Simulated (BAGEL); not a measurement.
**BN2H3Cl (SMILES [NH]B(N)Cl) at UHF/STO-3G (density fitting with qzvpp-jkfit)**

What is the vertical doublet–quartet gap of BN2H3Cl at UHF/STO-3G (density fitting with qzvpp-jkfit)? 

Program for the calculation: BAGEL 1.2.2.

5 further runs of the same task are left out: 4 that didn't finish, 1 set aside as unsound or not needed.

## 1. The system as given

The species is BN2H3Cl (7 atoms), meant as a doublet with charge 0. SMILES: `[NH]B(N)Cl`. Geometry: relaxed at GFN2-xTB.

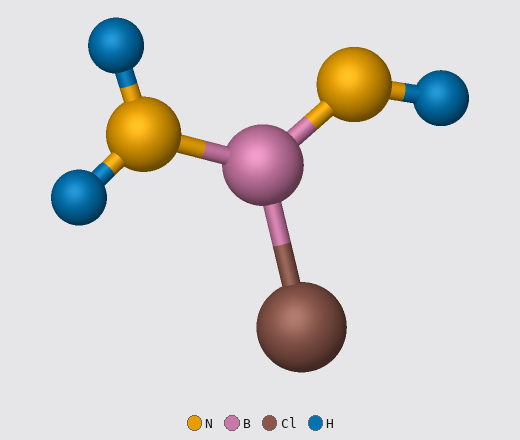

Viewed from a chosen angle; nitrogen amber, boron pink, chlorine brown, hydrogen blue.

## 2. A single-point energy at UHF/STO-3G (density fitting with qzvpp-jkfit)

Contents of input.json:

```json
{ "bagel": [

{
  "title": "molecule",
  "basis": "sto-3g",
  "df_basis": "qzvpp-jkfit",
  "angstrom": true,
  "geometry": [
    { "atom": "N", "xyz": [   -0.761470,    1.199050,   -0.324580 ] },
    { "atom": "B", "xyz": [   -0.237770,   -0.037740,   -0.144330 ] },
    { "atom": "N", "xyz": [    0.950690,   -0.351310,    0.525920 ] },
    { "atom": "Cl", "xyz": [   -1.185640,   -1.391920,   -0.847000 ] },
    { "atom": "H", "xyz": [   -1.593670,    1.510820,   -0.783140 ] },
    { "atom": "H", "xyz": [    1.528410,    0.357400,    0.940000 ] },
    { "atom": "H", "xyz": [    1.299460,   -1.286290,    0.633120 ] }
  ]
},
{ "title": "uhf", "nopen": 1 },
{ "title": "print", "file": "orbitals.molden", "orbitals": true }

]}
```

The run is started by

```bash
BAGEL_NUM_THREADS=1 BAGEL input.json > input.out
```

Log:

```text
* using 1 threads per process

  ===============================================================
  ===============================================================

  *** Geometry ***

  { "atom" : "N", "xyz" : [     -1.438970,      2.265876,     -0.613367 ] },
  { "atom" : "B", "xyz" : [     -0.449320,     -0.071318,     -0.272744 ] },
  { "atom" : "N", "xyz" : [      1.796544,     -0.663880,      0.993845 ] },
  { "atom" : "Cl", "xyz" : [     -2.240535,     -2.630348,     -1.600598 ] },
  { "atom" : "H", "xyz" : [     -3.011600,      2.855036,     -1.479920 ] },
  { "atom" : "H", "xyz" : [      2.888276,      0.675388,      1.776343 ] },
  { "atom" : "H", "xyz" : [      2.455624,     -2.430736,      1.196423 ] },

  Number of auxiliary basis functions:      411

  Since a DF basis is specified, we compute 2- and 3-index integrals:
    o Being stored without compression. Storage requirement is 0.002 GB

  Number of basis functions:       27
  Number of electrons      :       39

    * METHOD: MOLECULE                             0.11

  *** Open-shell HF ***

  === Nuclear Repulsion ===
   136.4806665594

      * DIIS with orbital gradients will be used.

  === UHF iteration (sto-3g) ===
      0       -588.08829130          0.03468498           0.02
      1       -588.19300908          0.01617437           0.02
      2       -588.21823373          0.00580164           0.02
      3       -588.22301798          0.00270527           0.02
      4       -588.22539742          0.00093580           0.02
      5       -588.22584604          0.00048171           0.02
      6       -588.22614090          0.00020065           0.02
      7       -588.22621501          0.00009817           0.02
      8       -588.22624856          0.00005251           0.02
      9       -588.22625888          0.00000835           0.02
     10       -588.22625903          0.00000484           0.02
     11       -588.22625907          0.00000399           0.02
     12       -588.22625909          0.00000399           0.02
     13       -588.22625909          0.00000398           0.02
     14       -588.22625905          0.00000383           0.02
     15       -588.22625902          0.00000367           0.02
     16       -588.22625899          0.00000293           0.02
     17       -588.22625888          0.00000113           0.02
     18       -588.22625889          0.00000035           0.02
     19       -588.22625890          0.00000018           0.02
     20       -588.22625890          0.00000006           0.02
     21       -588.22625890          0.00000002           0.02
     22       -588.22625890          0.00000001           0.02
    * SCF iteration converged.

    * S^2 (UHF) is 0.7654

    * Permanent dipole moment:
           (   -0.743372,    -0.427405,    -0.481989) a.u.

    * METHOD: UHF                                  0.56

    * METHOD: PRINT                                0.00

  ===============================================================
```

Wall time 0.81 s (1 thread of Arm Neoverse V1, shared host).

## 3. The quartet

Contents of input.json:

```json
{ "bagel" : [

{
  "title" : "molecule",
  "basis" : "sto-3g",
  "df_basis" : "qzvpp-jkfit",
  "angstrom" : true,
  "geometry" : [
    { "atom" : "N", "xyz" : [      -0.761470,       1.199050,      -0.324580 ] },
    { "atom" : "B", "xyz" : [      -0.237770,      -0.037740,      -0.144330 ] },
    { "atom" : "N", "xyz" : [       0.950690,      -0.351310,       0.525920 ] },
    { "atom" : "Cl", "xyz" : [      -1.185640,      -1.391920,      -0.847000 ] },
    { "atom" : "H", "xyz" : [      -1.593670,       1.510820,      -0.783140 ] },
    { "atom" : "H", "xyz" : [       1.528410,       0.357400,       0.940000 ] },
    { "atom" : "H", "xyz" : [       1.299460,      -1.286290,       0.633120 ] }
  ]
},

{ "title" : "uhf", "nopen" : 3 },

{ "title" : "print", "file" : "orbitals.molden", "orbitals" : true }

]}
```

The run is started by

```bash
BAGEL_NUM_THREADS=1 BAGEL input.json > input.out
```

Log:

```text
* using 1 threads per process

  ===============================================================
  ===============================================================

  *** Geometry ***

  { "atom" : "N", "xyz" : [     -1.438970,      2.265876,     -0.613367 ] },
  { "atom" : "B", "xyz" : [     -0.449320,     -0.071318,     -0.272744 ] },
  { "atom" : "N", "xyz" : [      1.796544,     -0.663880,      0.993845 ] },
  { "atom" : "Cl", "xyz" : [     -2.240535,     -2.630348,     -1.600598 ] },
  { "atom" : "H", "xyz" : [     -3.011600,      2.855036,     -1.479920 ] },
  { "atom" : "H", "xyz" : [      2.888276,      0.675388,      1.776343 ] },
  { "atom" : "H", "xyz" : [      2.455624,     -2.430736,      1.196423 ] },

  Number of auxiliary basis functions:      411

  Since a DF basis is specified, we compute 2- and 3-index integrals:
    o Being stored without compression. Storage requirement is 0.002 GB

  Number of basis functions:       27
  Number of electrons      :       39

    * METHOD: MOLECULE                             0.11

  *** Open-shell HF ***

  === Nuclear Repulsion ===
   136.4806665594

      * DIIS with orbital gradients will be used.

  === UHF iteration (sto-3g) ===
      0       -587.91062644          0.01844379           0.02
      1       -587.95161416          0.00572714           0.02
      2       -587.95738559          0.00278306           0.02
      3       -587.95934969          0.00123572           0.02
      4       -587.96006861          0.00123480           0.02
      5       -587.96051136          0.00114929           0.02
      6       -587.96198480          0.00086929           0.02
      7       -587.96295320          0.00120489           0.02
      8       -587.96223214          0.00132659           0.02
      9       -587.96311411          0.00038947           0.02
     10       -587.96313700          0.00013299           0.02
     11       -587.96313997          0.00007045           0.02
     12       -587.96314095          0.00003964           0.02
     13       -587.96314138          0.00000267           0.02
     14       -587.96314139          0.00000044           0.02
     15       -587.96314139          0.00000015           0.02
     16       -587.96314139          0.00000003           0.02
     17       -587.96314139          0.00000001           0.02
     18       -587.96314139          0.00000000           0.02
    * SCF iteration converged.

    * S^2 (UHF) is 3.7645

    * Permanent dipole moment:
           (   -0.027013,    -2.092564,    -0.233881) a.u.

    * METHOD: UHF                                  0.46

    * METHOD: PRINT                                0.00

  ===============================================================
```

Run time: 0.71 s. Hardware: 1 thread of Arm Neoverse V1, shared host.

## 4. What came out

Level: UHF/STO-3G (density fitting with qzvpp-jkfit).

```
                                        quantity          value
                           doublet: total energy  -588.22626 Eh
                          doublet: dipole moment         2.50 D
                                   doublet: ⟨S²⟩          0.765
                           quartet: total energy  -587.96314 Eh
                          quartet: dipole moment         5.35 D
                                   quartet: ⟨S²⟩          3.764
vertical energy of the quartet above the doublet       7.160 eV
```

**Reading.** At this shape the quartet lies 7.16 eV (165 kcal/mol) above the doublet. In a minimal basis such a difference can be off by several eV, whatever the method.
